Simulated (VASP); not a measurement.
# V under biaxial strain in the (001) plane

How do stress and energy of V follow biaxial strain in the (001) plane?

Program: VASP 6.6.1. Level of theory: r2SCAN, no spin polarisation; plane waves and PAW (V_sv), in the first sound run; inputs show where later runs differ. Results are calculated unless marked as measured.

## 1. The structure

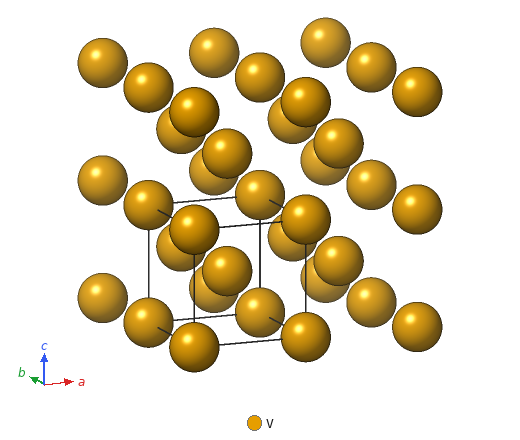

The starting structure, seen slightly off an axis (vanadium orange). 2×2×2 cells are drawn. This picture shows the conventional cell, with its axes. Some periodic images of atoms are drawn too.

## 2. Relax the crystal, r2SCAN

The series starts from the cell that this level prefers, so that zero strain is near zero stress.

This step took 2 runs in a row; the last is shown.

Level: r2SCAN, no spin polarisation; plane waves and PAW (V_sv).

Contents of INCAR:

```
SYSTEM = V
PREC = Accurate
ENCUT = 450
EDIFF = 1E-07
NELM = 120
ISMEAR = 1
SIGMA = 0.15
LREAL = .FALSE.
ALGO = Normal
METAGGA = R2SCAN
LASPH = .TRUE.
NBANDS = 12
LORBIT = 11
LWAVE = .FALSE.
LCHARG = .FALSE.
KPAR = 8
IBRION = 2
NSW = 40
ISIF = 3
EDIFFG = -0.005
POTIM = 0.4
```

Contents of POSCAR:

```
V
1.0
   -1.4918923975      1.4918923975      1.4918923975
    1.4918923975     -1.4918923975      1.4918923975
    1.4918923975      1.4918923975     -1.4918923975
V
1
Direct
    0.0000000000      0.0000000000      0.0000000000
```

Contents of KPOINTS:

```
Automatic mesh
0
Gamma
27 27 27
0 0 0
```

Potentials, in the order of the species: V_sv (PBE family, release 64).

Command:

```console
mpirun -np 8 vasp_std
```

The log of the run:

```text
[banner, memory and clock lines left out]
running    8 mpi-ranks, on    1 nodes
[...]
|                                                                             |
|           W    W    AA    RRRRR   N    N  II  N    N   GGGG   !!!           |
|           W    W   A  A   R    R  NN   N  II  NN   N  G    G  !!!           |
|           W    W  A    A  R    R  N N  N  II  N N  N  G       !!!           |
|           W WW W  AAAAAA  RRRRR   N  N N  II  N  N N  G  GGG   !            |
|           WW  WW  A    A  R   R   N   NN  II  N   NN  G    G                |
|           W    W  A    A  R    R  N    N  II  N    N   GGGG   !!!           |
|                                                                             |
|     For optimal performance we recommend to set                             |
|       NCORE = 2 up to number-of-cores-per-socket                            |
|     NCORE specifies how many cores store one orbital (NPAR=cpu/NCORE).      |
|     This setting can greatly improve the performance of VASP for DFT.       |
[...]
DAV:   2    -0.141304698261E+02    0.73558E-03   -0.16778E-03 13536   0.703E-01    0.597E-02
DAV:   3    -0.141304705017E+02   -0.67564E-06   -0.80347E-06 14072   0.344E-02    0.346E-02
DAV:   4    -0.141304686014E+02    0.19003E-05   -0.60240E-06 14200   0.301E-02    0.268E-03
DAV:   5    -0.141304685277E+02    0.73760E-07   -0.86482E-08 10788   0.416E-03
   2 F= -.14130469E+02 E0= -.14130563E+02  d E =0.343234E-07
 trial-energy change:    0.000000  1 .order   -0.000001   -0.000028    0.000026
 step:   0.4891(harm=  0.5199)  dis= 0.00000  next Energy=   -14.130475 (dE=-0.681E-05)
[...]
N       E                     dE             d eps       ncg     rms          rms(c)
DAV:   1    -0.141306662894E+02   -0.19769E-03   -0.30819E-03 13452   0.964E-01    0.153E-01
DAV:   2    -0.141304787019E+02    0.18759E-03   -0.44106E-04 13536   0.359E-01    0.303E-02
DAV:   3    -0.141304760354E+02    0.26665E-05   -0.20935E-06 14036   0.176E-02    0.175E-02
DAV:   4    -0.141304751091E+02    0.92622E-06   -0.15902E-06 14224   0.155E-02    0.141E-03
DAV:   5    -0.141304751917E+02   -0.82526E-07   -0.22524E-08  7576   0.218E-03
   3 F= -.14130475E+02 E0= -.14130570E+02  d E =-.662968E-05
[...]
reached required accuracy - stopping structural energy minimisation
```

Run time: 74 s. Hardware: 8 MPI ranks of AMD EPYC 7R32 (Zen 2), shared host; peak memory 1.2 GiB; 9.8 min of CPU time.

The logs omit lines about the potential files and the build; timing stands in the text.

Parts of OUTCAR (step 2):

```text
  Total       -0.0011735     -0.0011735     -0.0011735      0.0000000      0.0000000      0.0000000
  in kB       -0.1416852     -0.1416852     -0.1416852      0.0000000      0.0000000      0.0000000
  external PRESSURE =      -0.1416852 kB  Pullay stress =       0.0000000 kB

 POSITION                                       TOTAL-FORCE (eV/Angst)
 -----------------------------------------------------------------------------------
      0.00000      0.00000      0.00000         0.000000      0.000000      0.000000
 -----------------------------------------------------------------------------------
    total drift:                               -0.000000     -0.000000      0.000000

  FREE ENERGIE OF THE ION-ELECTRON SYSTEM (eV)
  ---------------------------------------------------
  free  energy   TOTEN  =       -14.1304751917 eV

  energy  without entropy=      -14.1307606964  energy(sigma->0) =      -14.13057036

 reached required accuracy - stopping structural energy minimisation

[... 3 further parts left out ...]
[key lines of the parts left out:]
E-fermi :   9.8461
```

Read from the output:

- energy(sigma→0) of the program: -14.1306 eV
- stress, compression positive: xx, yy, zz -0.01, -0.01, -0.01 GPa
- volume: 13.271 Å³
- ionic steps: 3

## 3. Strain along the normal, r2SCAN

One member in full: the plane is strained by 1.5 %, and the strain along the normal is moved by secant steps until the normal stress is under 0.012 GPa or five steps are spent; the atoms relax at each step.

This step took 3 runs, each at a new trial strain with the atoms of the one before; the last is shown.

Level: r2SCAN, no spin polarisation; plane waves and PAW (V_sv).

INCAR: that of step 2 with these lines changed.

```diff
@@ -15,7 +15,7 @@
 LCHARG = .FALSE.
-KPAR = 8
-IBRION = 2
-NSW = 40
-ISIF = 3
-EDIFFG = -0.005
-POTIM = 0.4
+KPAR = 2
+IBRION = 1
+NSW = 25
+ISIF = 2
+EDIFFG = -0.004
+POTIM = 0.3
```

Contents of POSCAR:

```
V
1.0
   -1.5138233060      1.5138233060      1.4677180340
    1.5138233060     -1.5138233060      1.4677180340
    1.5138233060      1.5138233060     -1.4677180340
V
1
Direct
    0.0000000000      0.0000000000      0.0000000000
```

KPOINTS is that of step 2.

Command:

```console
mpirun -np 2 vasp_std
```

The log of the run:

```text
[banner, memory and clock lines left out]
running    2 mpi-ranks, on    1 nodes
[...]
[... a notice as in an earlier step ...]

 LDA part: xc-table for (None), standard interpolation
 POSCAR, INCAR and KPOINTS ok, starting setup
[...]
entering main loop
       N       E                     dE             d eps       ncg     rms          rms(c)
DAV:   1     0.781008277634E+02    0.78101E+02   -0.66808E+03 35484   0.110E+03
DAV:   2    -0.176194316953E+02   -0.95720E+02   -0.92938E+02 36028   0.322E+02
DAV:   3    -0.188828100935E+02   -0.12634E+01   -0.12595E+01 39300   0.433E+01
DAV:   4    -0.188894611476E+02   -0.66511E-02   -0.66510E-02 38180   0.334E+00
[...]
DAV:  13    -0.141262470741E+02   -0.89726E-06   -0.23343E-08 20300   0.186E-03    0.185E-03
DAV:  14    -0.141262474417E+02   -0.36758E-06   -0.53013E-08 18156   0.373E-03    0.160E-04
DAV:  15    -0.141262474848E+02   -0.43105E-07   -0.17707E-09 17868   0.529E-04
   1 F= -.14126247E+02 E0= -.14126203E+02  d E =-.141262E+02
 BRION: g(F)=  0.197E-60 g(S)=  0.000E+00
 reached required accuracy - stopping structural energy minimisation
```

The job ended after 6 min (2 MPI ranks; peak memory 0.5 GiB; 12 min of CPU time).

Parts of OUTCAR (step 3):

```text
  Total       -0.3175969     -0.3175969     -0.0000116      0.0000000      0.0000000      0.0000000
  in kB      -37.8210744    -37.8210744     -0.0013831      0.0000000      0.0000000      0.0000000
  external PRESSURE =     -25.2145106 kB  Pullay stress =       0.0000000 kB

 POSITION                                       TOTAL-FORCE (eV/Angst)
 -----------------------------------------------------------------------------------
      0.00000      0.00000      0.00000        -0.000000      0.000000     -0.000000
 -----------------------------------------------------------------------------------
    total drift:                                0.000000     -0.000000      0.000000

  FREE ENERGIE OF THE ION-ELECTRON SYSTEM (eV)
  ---------------------------------------------------
  free  energy   TOTEN  =       -14.1262474848 eV

  energy  without entropy=      -14.1261130222  energy(sigma->0) =      -14.12620266

[... 1 part as in an earlier step ...]

[... 3 further parts left out ...]
[key lines of the parts left out:]
E-fermi :   9.6767
```

Numbers from this step:

```
energy(sigma→0) of the program : -14.1262 eV
stress, compression positive   : xx, yy, zz -3.78, -3.78, 0.00 GPa
ionic steps                    : 1
```

## 4. The whole series

The other members went through these steps as far as the tables show, with the same cutoff and, step by step, the same mesh; 26 runs are not shown. The session took 5.4 core hours (wall time by ranks) on a shared machine.

```tsv
in-plane strain (%)	strain along the normal (%)	in-plane stress, tension positive (GPa)	energy above the unstrained row (meV/atom)
-2.000	2.243	-5.724	10.294
-1.500	1.653	-4.258	5.952
-1.000	1.080	-2.822	2.795
-0.500	0.528	?	?
0	-0.007	0.007	0.000
0.500	-0.528	1.367	0.340
1.000	-1.053	2.638	1.818
1.500	-1.591	3.782	4.297
2.000	-2.159	4.780	7.702
```

## 5. A fit to the known rows

Fitting a parabola to the 8 known rows (e: strain in %) gives stress = − 0.1263 e² + 2.658 e + 0.03787 in GPa; the residuals are 0.054 GPa r.m.s.

At e = -0.5 this predicts -1.323 GPa.

## 6. Checking the prediction

The calculation gives -1.397 GPa, so the prediction is 0.074 GPa too high, within twice the residual of the fit.

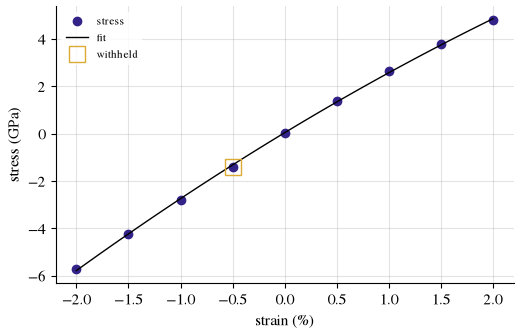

The rows, the fit and the withheld row.

Slopes at zero strain, from cubics through all rows: strain ratio -1.055, stress over strain 276 GPa.

## 7. Outcome

```yaml
error_of_the_predicted_stress: 0.074 GPa
ratio_of_normal_to_in_plane_strain: -1.055
biaxial_modulus: 276 GPa
```

As a check, the curvature of the energy gives 280 GPa for the same modulus (energy per volume = M × strain²), 1 % from the slope of the stress. The energy also has a linear term worth 0.26 GPa that the stress column lacks, a mark of the finite basis or of the smearing. These are static values: temperature and zero-point motion are left out. In a metal the slopes also depend on mesh and smearing, which were held through the series.

[Lines on the potential files, build, host, timing and source positions are cut from VASP's logs without a mark.]

[Logs are printed without paths, hosts, clocks, repeated set-up lines and the standing remarks that a program may print on its own settings, such as how far it seeks lower states.]

[Hosts, paths, dates, database ids (printed as entryN), source tags and the programs' standing remarks are cut or masked in the printed files.]

[In band tables of VASP the shares of atoms and orbitals are scaled to a sum of 1 inside the atoms' spheres.]
